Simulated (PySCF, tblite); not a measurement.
**C₇H₁₁BO₂: geometry, infrared bands and NMR shifts**

Wanted: the infrared bands and NMR shifts of C₇H₁₁BO₂ (`BCO/C(C#C)=C\COC`), by calculation.

The runs use tblite 0.8.0 and PySCF 2.14.0, with density-fitted response routines of our own; the level of theory stands in each step. All values are computed, except where a source is named. Atoms are numbered from 0 throughout.

**1. The molecule as given**

21 atoms, charge 0, multiplicity 1; geometry from: force field or distance geometry start.

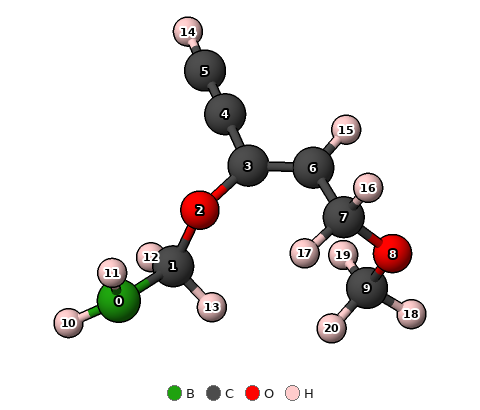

The starting geometry (boron green, carbon dark grey, oxygen red, hydrogen pink), atoms numbered; sticks join atoms by distance.

**2. Optimising the geometry with GFN2-xTB**

Job settings and geometry (Å):

```
{"job": {"kind": "relax", "xc": "GFN2-xTB", "basis": "xTB"}, "charge": 0, "multiplicity": 1}
B      2.929700    -1.412600    -0.299300
C      1.519600    -1.030000     0.389600
O      1.252300     0.295800     0.139500
C      0.150800     1.043800     0.530400
C      0.158500     1.540000     1.891900
C      0.182700     1.970900     3.026900
C     -0.892700     1.308600    -0.230800
C     -1.036500     0.861600    -1.617900
O     -2.181600     0.065900    -1.702400
C     -2.147200    -1.053100    -0.887200
H      3.660800    -2.136600     0.282800
H      3.455000    -0.521900    -0.876100
H      1.500600    -1.324900     1.464000
H      0.788700    -1.715900    -0.117400
H      0.195300     2.363500     4.024500
H     -1.701500     1.901000     0.216100
H     -1.165500     1.775100    -2.230000
H     -0.141700     0.261100    -1.952700
H     -3.122900    -1.584500    -1.052800
H     -2.050600    -0.825900     0.191500
H     -1.362600    -1.765000    -1.191100
```

Run with:

```console
> OMP_NUM_THREADS=1 python probes_run.py task.json out
```

This one command runs all jobs of the session in turn.

Log:

```text
step      E/eV     max force
  0    -810.99906    2.375
  1    -811.25540    1.757
  2    -811.30231    4.219
  3    -811.43400    0.944
  4    -811.48428    0.933
  5    -811.52368    0.479
  6    -811.54499    0.308
  7    -811.55511    0.323
  8    -811.57599    0.312
  9    -811.58960    0.295
 10    -811.60243    0.235
 11    -811.61254    0.314
 12    -811.62259    0.297
 13    -811.63087    0.251
 14    -811.63859    0.227
 15    -811.64669    0.255
 16    -811.65628    0.242
 17    -811.66660    0.239
 18    -811.67546    0.190
 19    -811.68227    0.199
 20    -811.68891    0.212
 21    -811.69673    0.248
 22    -811.70510    0.212
 23    -811.71286    0.229
 24    -811.71951    0.206
 25    -811.72581    0.171
 26    -811.73280    0.186
 27    -811.73940    0.181
 28    -811.74429    0.182
 29    -811.74841    0.166
 30    -811.75293    0.184
 31    -811.75767    0.172
 32    -811.76164    0.128
 33    -811.76415    0.118
 34    -811.76576    0.090
 35    -811.76721    0.090
 36    -811.76873    0.112
 37    -811.77016    0.082
 38    -811.77140    0.098
 39    -811.77251    0.108
 40    -811.77393    0.122
 41    -811.77559    0.108
 42    -811.77762    0.135
 43    -811.77983    0.126
 44    -811.78208    0.102
 45    -811.78427    0.117
 46    -811.78661    0.140
 47    -811.78920    0.127
 48    -811.79203    0.124
 49    -811.79456    0.121
 50    -811.79701    0.173
 51    -811.79945    0.118
 52    -811.80366    0.114
 53    -811.80615    0.115
 54    -811.80887    0.098
 55    -811.81154    0.102
 56    -811.81458    0.145
 57    -811.81709    0.123
 58    -811.81875    0.193
 59    -811.82069    0.088
 60    -811.82263    0.156
 61    -811.82452    0.135
 62    -811.82602    0.141
 63    -811.82734    0.090
 64    -811.82900    0.098
 65    -811.83133    0.216
 66    -811.83419    0.254
 67    -811.83552    0.157
 68    -811.83770    0.101
 69    -811.83879    0.082
 70    -811.84069    0.213
 71    -811.84217    0.212
 72    -811.84460    0.129
 73    -811.84715    0.108
 74    -811.84955    0.120
 75    -811.85099    0.305
 76    -811.85311    0.217
 77    -811.85482    0.108
 78    -811.85690    0.155
 79    -811.85910    0.177
 80    -811.86117    0.132
 81    -811.86254    0.087
 82    -811.86394    0.151
 83    -811.86560    0.169
 84    -811.86721    0.104
 85    -811.86788    0.063
 86    -811.86836    0.061
 87    -811.86875    0.064
 88    -811.86924    0.055
 89    -811.86972    0.050
 90    -811.87033    0.056
 91    -811.87093    0.059
 92    -811.87150    0.041
 93    -811.87197    0.043
 94    -811.87236    0.043
 95    -811.87272    0.047
 96    -811.87312    0.044
 97    -811.87352    0.040
 98    -811.87393    0.058
 99    -811.87437    0.051
100    -811.87494    0.072
101    -811.87567    0.066
102    -811.87661    0.066
103    -811.87737    0.061
104    -811.87802    0.066
105    -811.87852    0.070
106    -811.87907    0.065
107    -811.87980    0.061
108    -811.88078    0.072
109    -811.88180    0.078
110    -811.88295    0.086
111    -811.88392    0.085
112    -811.88502    0.089
113    -811.88605    0.082
114    -811.88748    0.071
115    -811.88899    0.078
116    -811.89026    0.084
117    -811.89139    0.105
118    -811.89175    0.124
119    -811.89280    0.083
120    -811.89379    0.080
121    -811.89466    0.076
122    -811.89592    0.094
123    -811.89652    0.053
124    -811.89723    0.053
125    -811.89800    0.067
126    -811.89862    0.068
127    -811.89952    0.063
128    -811.90017    0.081
129    -811.90046    0.082
130    -811.90118    0.066
131    -811.90168    0.058
132    -811.90221    0.059
133    -811.90264    0.048
134    -811.90303    0.044
135    -811.90336    0.033
136    -811.90362    0.037
137    -811.90387    0.045
138    -811.90411    0.034
139    -811.90440    0.034
140    -811.90470    0.033
141    -811.90504    0.043
142    -811.90539    0.038
143    -811.90560    0.032
144    -811.90570    0.031
145    -811.90576    0.021
146    -811.90581    0.013
147    -811.90584    0.018
148    -811.90587    0.014
149    -811.90590    0.014
150    -811.90594    0.019
151    -811.90600    0.025
152    -811.90606    0.020
153    -811.90613    0.017
154    -811.90622    0.020
155    -811.90631    0.028
156    -811.90643    0.040
157    -811.90654    0.035
158    -811.90665    0.023
159    -811.90676    0.021
160    -811.90687    0.026
161    -811.90696    0.018
162    -811.90703    0.016
163    -811.90708    0.018
164    -811.90712    0.018
165    -811.90716    0.012
166    -811.90719    0.012
167    -811.90722    0.014
168    -811.90725    0.016
169    -811.90731    0.020
170    -811.90738    0.018
171    -811.90744    0.015
172    -811.90747    0.013
173    -811.90749    0.007
```

Relaxation path: (not every step is listed)

| step | energy from step 0 (eV) | largest force (eV/Å) |
| --- | --- | --- |
| 0 | 0.0000 | 2.3748 |
| 1 | -0.2563 | 1.7572 |
| 2 | -0.3033 | 4.2188 |
| 3 | -0.4349 | 0.9439 |
| 4 | -0.4852 | 0.9330 |
| 5 | -0.5246 | 0.4786 |
| 6 | -0.5459 | 0.3075 |
| 7 | -0.5561 | 0.3230 |
| 8 | -0.5769 | 0.3124 |
| 24 | -0.7205 | 0.2063 |
| 40 | -0.7749 | 0.1217 |
| 56 | -0.8155 | 0.1451 |
| 72 | -0.8455 | 0.1292 |
| 88 | -0.8702 | 0.0551 |
| 104 | -0.8790 | 0.0663 |
| 120 | -0.8947 | 0.0801 |
| 136 | -0.9046 | 0.0372 |
| 152 | -0.9070 | 0.0200 |
| 168 | -0.9082 | 0.0158 |
| 169 | -0.9083 | 0.0196 |
| 170 | -0.9083 | 0.0183 |
| 171 | -0.9084 | 0.0149 |
| 172 | -0.9084 | 0.0128 |
| 173 | -0.9084 | 0.0066 |

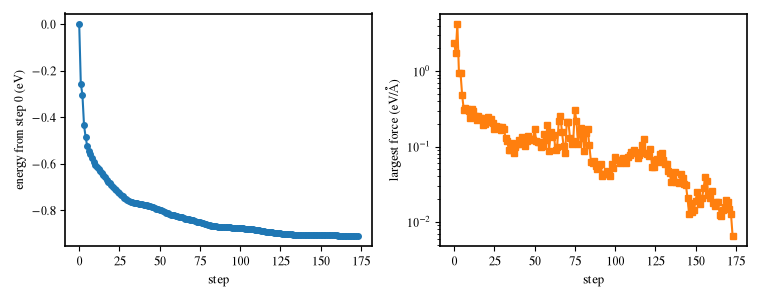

Energy and largest force along the relaxation.

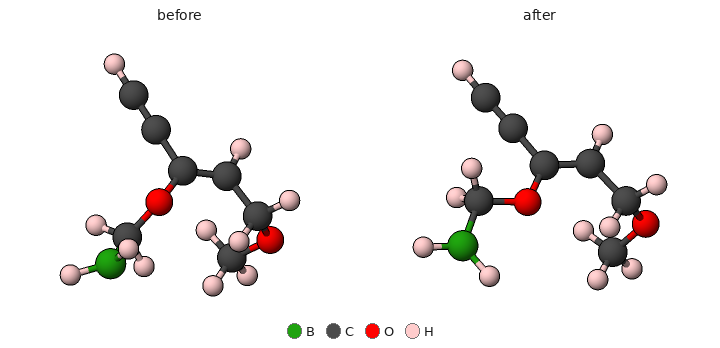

The geometry before (left) and after (right).

Close pairs (by a distance rule), those that changed most:

```
  bond  before (Å)  after (Å)  change (Å)
 B0–C1       1.615      1.569      -0.047
 C1–O2       1.375      1.421      +0.045
C9–H18       1.123      1.088      -0.035
 C6–C7       1.464      1.499      +0.034
C7–H17       1.128      1.099      -0.030
 C3–C4       1.449      1.422      -0.027
 C3–C6       1.318      1.342      +0.023
C5–H14       1.072      1.049      -0.023
```

The final coordinates are the input of the step that follows.

**3. Harmonic vibrations with GFN2-xTB**

Job settings and geometry (Å):

```
{"job": {"kind": "ir", "xc": "GFN2-xTB", "basis": "xTB"}, "charge": 0, "multiplicity": 1}
B      3.020897    -1.475495     0.031508
C      2.044371    -0.492143     0.766106
O      0.969405    -0.048465    -0.050230
C      0.041077     0.777318     0.516737
C      0.168506     1.139556     1.885518
C      0.298428     1.421336     3.045987
C     -0.984536     1.256711    -0.203657
C     -1.216075     0.926024    -1.647051
O     -2.440857     0.249493    -1.871592
C     -2.464730    -1.046880    -1.333119
H      3.935236    -1.874821     0.635484
H      2.830397    -1.793941    -1.072624
H      2.603057     0.379920     1.144037
H      1.644481    -0.979355     1.670713
H      0.383007     1.687617     4.057260
H     -1.713077     1.889506     0.278103
H     -1.299465     1.846885    -2.233448
H     -0.377132     0.326301    -2.025798
H     -3.428081    -1.475758    -1.602340
H     -2.365083    -1.033313    -0.241094
H     -1.658747    -1.663552    -1.750971
```

Log:

```text
mode    cm-1     km/mol
  1      17.0      0.89
  2      58.5      1.31
  3      71.9      1.65
  4      75.2      4.10
  5     106.3      2.02
  6     123.4      1.00
  7     146.6      0.64
  8     200.3      3.63
  9     223.5      8.41
 10     260.9      2.07
 11     281.9      7.35
 12     358.9      0.16
 13     366.6      2.70
 14     451.1      3.16
 15     497.7      7.02
 16     540.0      3.20
 17     559.4      1.40
 18     578.2      6.90
 19     665.8     23.51
 20     684.8     11.98
 21     737.9      3.87
 22     787.1     10.03
 23     854.5    181.35
 24     862.8     19.28
 25     933.0     56.49
 26     955.9     16.42
 27     988.1     12.30
 28    1077.0     33.18
 29    1095.6     72.58
 30    1106.2     77.36
 31    1133.9     16.61
 32    1140.8     22.35
 33    1172.7     55.55
 34    1188.9     17.06
 35    1196.8     62.71
 36    1257.5      5.09
 37    1276.6    152.24
 38    1294.5      1.22
 39    1335.0     39.28
 40    1404.2      0.50
 41    1430.9     32.35
 42    1444.1      0.30
 43    1469.0      3.50
 44    1493.6      4.53
 45    1653.5     71.04
 46    2246.8      6.37
 47    2669.9     76.21
 48    2720.7     88.13
 49    2828.8     32.61
 50    2870.5     47.56
 51    2893.7     55.16
 52    2895.5     39.05
 53    2919.7     32.03
 54    2939.7     42.91
 55    3026.0     26.42
 56    3104.4     20.96
 57    3393.3      7.88
```

The strongest bands and the atoms that carry them (share of the mass-weighted mode):

```
cm⁻¹  km/mol                               atoms
 854   181.3         H11 30 %, B0 27 %, H10 24 %
1096    72.6                    C1 39 %, O2 37 %
1106    77.4  C7 30 %, O8 29 %, C6 15 %, C9 13 %
1197    62.7                   C3 27 %, H15 26 %
1277   152.2         C3 34 %, H15 26 %, H16 15 %
1654    71.0                    C3 49 %, C6 47 %
2670    76.2                  H10 62 %, H11 34 %
2721    88.1         H11 58 %, H10 30 %, B0 11 %
```

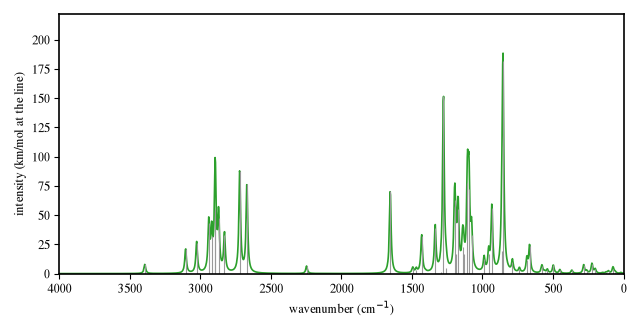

The infrared spectrum from these modes, unscaled. Lines are broadened to a width of 14 cm⁻¹ (Lorentzian).

**4. Shielding tensors: PBE0/pcSseg-1**

Settings changed since step 3:

```diff
@@ -1,2 +1,2 @@
-{"job": {"kind": "ir", "xc": "GFN2-xTB", "basis": "xTB"}, "charge": 0, "multiplicity": 1}
+{"job": {"kind": "nmr", "xc": "PBE0", "basis": "pcSseg-1"}, "charge": 0, "multiplicity": 1}
 B      3.020897    -1.475495     0.031508
```

Method: GIAO PBE0/pcSseg-1 NMR shielding, non-relativistic, gas phase.

Log:

```text
coarse grid: 17680 points
cycle   1  E = -447.7360012183  dE =  1.353e+00  |g| = 7.352e-01  |ddm| = 4.146e+00
cycle   2  E = -447.6514379823  dE =  8.456e-02  |g| = 1.019e+00  |ddm| = 1.707e+00
cycle   3  E = -447.8394152334  dE = -1.880e-01  |g| = 1.256e-01  |ddm| = 1.078e+00
cycle   4  E = -447.8422120941  dE = -2.797e-03  |g| = 5.050e-02  |ddm| = 1.438e-01
cycle   5  E = -447.8426159879  dE = -4.039e-04  |g| = 3.099e-02  |ddm| = 5.614e-02
cycle   6  E = -447.8428483787  dE = -2.324e-04  |g| = 5.268e-03  |ddm| = 2.439e-02
cycle   7  E = -447.8428546204  dE = -6.242e-06  |g| = 1.317e-03  |ddm| = 4.654e-03
final grid: 171176 points
cycle   8  E = -447.9246736258  dE = -5.012e-05  |g| = 1.479e-02  |ddm| = 5.994e-02
cycle   9  E = -447.9246256429  dE =  4.798e-05  |g| = 2.225e-02  |ddm| = 2.524e-02
cycle  10  E = -447.9247134701  dE = -8.783e-05  |g| = 2.300e-03  |ddm| = 1.667e-02
cycle  11  E = -447.9247147016  dE = -1.232e-06  |g| = 5.134e-04  |ddm| = 2.449e-03
cycle  12  E = -447.9247147557  dE = -5.405e-08  |g| = 1.914e-04  |ddm| = 6.386e-04
cycle  13  E = -447.9247147638  dE = -8.108e-09  |g| = 4.476e-05  |ddm| = 1.967e-04
cycle  14  E = -447.9247147642  dE = -4.360e-10  |g| = 1.654e-05  |ddm| = 5.344e-05
converged SCF energy = -447.9247147642

GIAO shielding tensors (ppm)
atom      isotropic    diamagn.    paramagn.     s11        s22        s33       span
  0 B       12.291     190.236    -177.945    -63.251    -27.315    127.438    190.689
  1 C      108.283     245.583    -137.300     89.680     94.013    141.156     51.476
  2 O      227.119     402.269    -175.149    141.974    259.412    279.972    137.998
  3 C       37.363     252.078    -214.715    -56.157     71.413     96.834    152.991
  4 C      104.483     255.770    -151.287      7.094     11.162    295.192    288.098
  5 C       95.480     258.666    -163.186     31.491     50.353    204.598    173.107
  6 C       62.678     257.590    -194.912    -40.285     85.825    142.493    182.778
  7 C      118.829     247.456    -128.627     87.270     98.022    171.194     83.924
  8 O      310.368     390.825     -80.457    276.405    301.925    352.774     76.369
  9 C      128.978     247.505    -118.527     94.668    110.281    181.984     87.316
 10 H       23.913      28.062      -4.149     16.483     27.066     28.190     11.707
 11 H       23.533      29.018      -5.485     15.372     27.131     28.095     12.723
 12 H       26.831      28.035      -1.204     23.199     24.698     32.596      9.398
 13 H       26.771      29.335      -2.563     23.111     24.972     32.230      9.119
 14 H       28.799      33.904      -5.105     24.684     25.157     36.556     11.872
 15 H       26.132      32.413      -6.282     23.068     25.889     29.439      6.371
 16 H       27.457      28.976      -1.520     22.627     27.235     32.509      9.881
 17 H       27.050      32.115      -5.065     21.843     28.483     30.823      8.980
 18 H       28.098      28.020       0.078     24.105     25.920     34.269     10.164
 19 H       28.086      31.675      -3.589     24.310     27.864     32.082      7.772
 20 H       28.749      30.938      -2.188     25.575     26.646     34.027      8.451
```

Wall time 66 s (1 thread of Arm Neoverse V2, shared host); peak memory 0.98 GiB.

Shifts follow as δ = σ(reference) − σ, with reference shieldings (ppm) from runs at the same level and on the same kind of geometry: 1H TMS 31.72, 13C TMS 186.9, 17O H2O 336.1, 11B BF3·OEt2 100.1. The references are single molecules in the gas phase, so shifts against H2O, NH3, PH3, H3PO4 or CFCl3 are not on the usual liquid scales and can be off by tens of ppm. Atoms listed in one row are averaged.

| atoms | environment | σ (ppm) | δ (ppm) | δ scaled to CDCl3 |
| --- | --- | --- | --- | --- |
| C3 | alkene carbon bearing oxygen | 37.4 | 149.6 | 144.1 |
| C6 | β carbon of an enol-ether or enamine type C=C | 62.7 | 124.2 | 119.4 |
| C5 | terminal alkyne carbon | 95.5 | 91.4 | 87.3 |
| C4 | alkyne carbon | 104.5 | 82.4 | 78.5 |
| C1 | sp3 CH2 bonded to B and O | 108.3 | 78.6 | 74.8 |
| C7 | allylic sp3 CH2 bonded to O | 118.8 | 68.1 | 64.5 |
| C9 | methyl carbon bonded to O | 129.0 | 57.9 | 54.6 |
| H10, H11 | hydrogen on a boron bonded to C | 23.72 | 7.99 | – |
| H15 | hydrogen on a β carbon of an enol-ether or enamine type C=C | 26.13 | 5.59 | 5.37 |
| H12, H13 | hydrogen on an sp3 CH2 bonded to B and O | 26.80 | 4.92 | 4.74 |
| H16, H17 | hydrogen on an allylic sp3 CH2 bonded to O | 27.25 | 4.46 | 4.31 |
| H18, H19, H20 | hydrogen on a methyl carbon bonded to O | 28.31 | 3.41 | 3.32 |
| H14 | hydrogen on a terminal alkyne carbon | 28.80 | 2.92 | 2.86 |
| B0 | boron bonded to C, 2 H | 12.3 | 87.8 | – |
| O2 | ether oxygen | 227.1 | 109.0 | – |
| O8 | ether oxygen | 310.4 | 25.7 | – |

The scaled column applies a straight-line fit of computed shieldings to shifts measured in CDCl3 (root-mean-square error 0.16 ppm for H, 1.9 ppm for C).

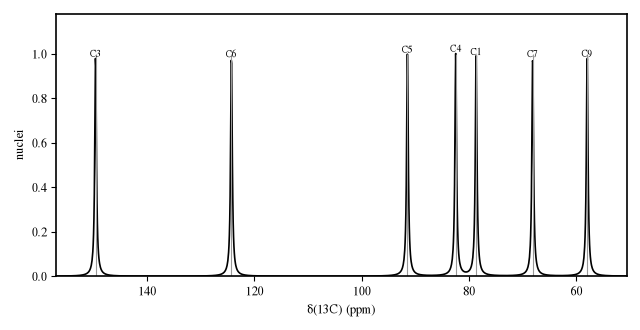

13C lines at the computed shifts, without couplings. Lines are broadened to a width of 0.37 ppm (Lorentzian).

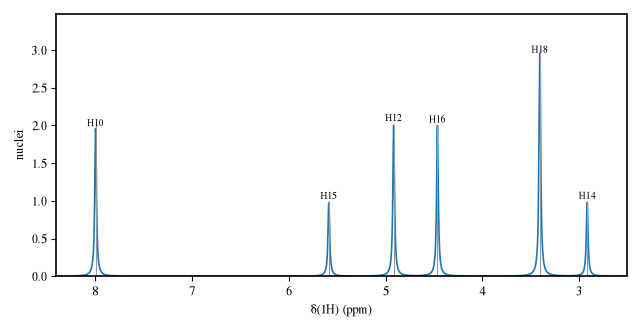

1H lines at the computed shifts, without couplings. Lines are broadened to a width of 0.02 ppm (Lorentzian).

Charges from the same density, by scheme (e):

| atoms | Mulliken | IAO | Hirshfeld | ESP fit |
| --- | --- | --- | --- | --- |
| B0 | 0.21 | 0.09 | 0.17 | 0.40 |
| C1 | -0.15 | -0.21 | -0.06 | -0.12 |
| O2 | -0.49 | -0.34 | -0.10 | -0.24 |
| C3 | 0.19 | 0.17 | 0.08 | 0.34 |
| C4 | 0.26 | -0.05 | -0.04 | -0.07 |
| C5 | -0.32 | -0.22 | -0.09 | -0.40 |
| C6 | -0.27 | -0.21 | -0.07 | -0.48 |
| C7 | 0.13 | -0.06 | 0.00 | 0.17 |
| O8 | -0.52 | -0.39 | -0.15 | -0.35 |
| C9 | -0.02 | -0.20 | -0.05 | -0.12 |

Mulliken charges:

B0 0.21; C1 -0.15; O2 -0.49; C3 0.19; C4 0.26; C5 -0.32; C6 -0.27; C7 0.13; O8 -0.52; C9 -0.02; H10 -0.01; H11 0.01; H12 0.14; H13 0.14; H14 0.05; H15 0.11; H16 0.13; H17 0.12; H18 0.12; H19 0.10; H20 0.09

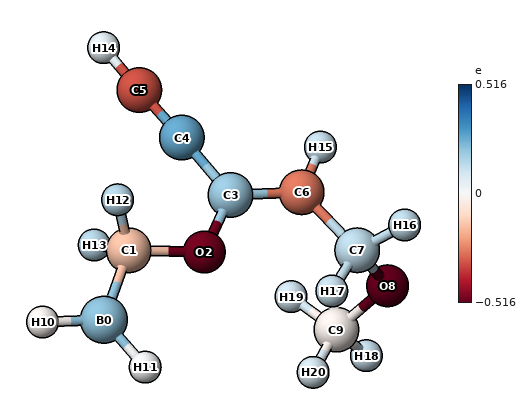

Mulliken charges, as colours on the atoms.

Mayer bond orders: B0–C1 1.01, C1–O2 0.84, O2–C3 1.02, C3–C4 1.01, C4–C5 2.39, C3–C6 1.69, C6–C7 1.06, C7–O8 0.93, O8–C9 0.94.

Orbitals, density, ELF and potential are computed afterwards from the orbital file.

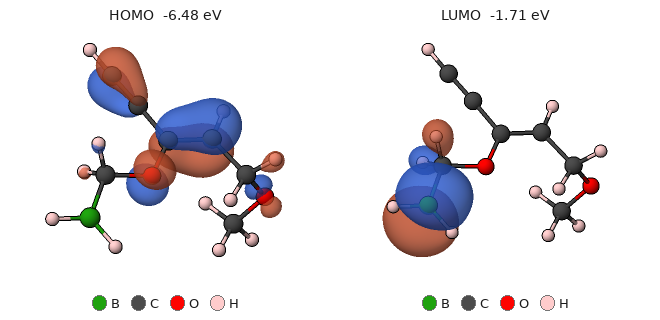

Frontier orbitals at PBE0/pcSseg-1; each surface holds 70 % of the orbital's density, blue and red mark the sign.

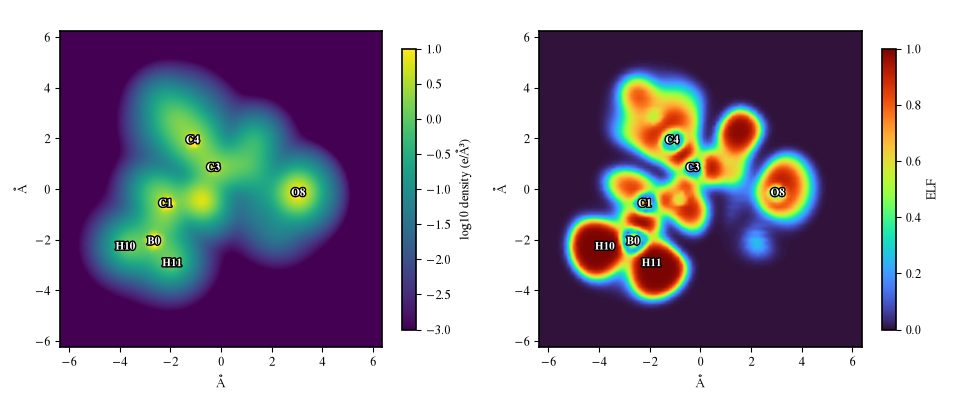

Density (left) and ELF (right) in a plane through or near 7 of the atoms.

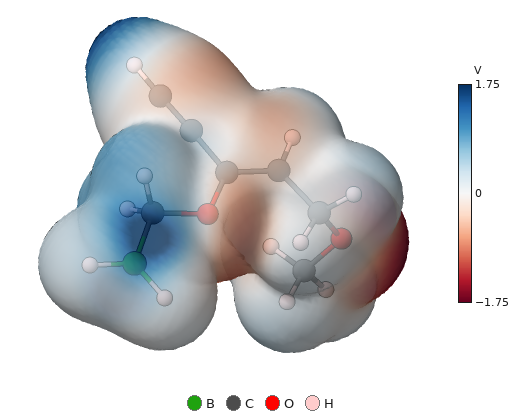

Electrostatic potential on the surface of density 0.002 e/bohr³; red is low, blue high. It runs from -1.61 V near O8 to 1.75 V near B0.

**5. Outcome**

| quantity | value |
| --- | --- |
| strongest single infrared mode (GFN2-xTB) | 854 cm⁻¹, 181 km/mol |
| zero-point energy (GFN2-xTB) | 100.2 kcal/mol |
| 13C shifts against TMS (PBE0/pcSseg-1) | 149.6, 124.2, 91.4, 82.4, 78.6, 68.1, 57.9 ppm |
| 1H shifts against TMS (PBE0/pcSseg-1, means over atoms taken as alike) | 7.99, 5.59, 4.92, 4.46, 3.41, 2.92 ppm |
| 11B shifts against BF3·OEt2 (PBE0/pcSseg-1) | 87.8 ppm |
| 17O shifts against H2O (PBE0/pcSseg-1) | 109.0, 25.7 ppm |
| surface potential, least and greatest | -1.61 V and 1.75 V |

Over 173 steps the energy fell by 0.908 eV; of the close pairs, B0–C1 changed most, 1.615 to 1.569 Å. All 57 modes are real, so the xTB geometry is a minimum. The strongest single mode, at 854 cm⁻¹, has its largest shares on H11, B0 and H10 (the list is cut at 3 atoms). GFN2-xTB is a fitted tight-binding method: band positions and strengths are rough. Its intensities can rank the bands wrongly. The most deshielded carbon is C3 (alkene carbon bearing oxygen), at 149.6 ppm: an sp2 carbon further deshielded by the attached heteroatom. At PBE0/pcSseg-1: The widest tensor belongs to C4: span 288 ppm, with a paramagnetic part of -151 ppm. By nearest atom (PBE0/pcSseg-1), the HOMO sits on C6 32 %; O2 18 % and the LUMO on B0 53 %; H10, H11 about 15 % each.
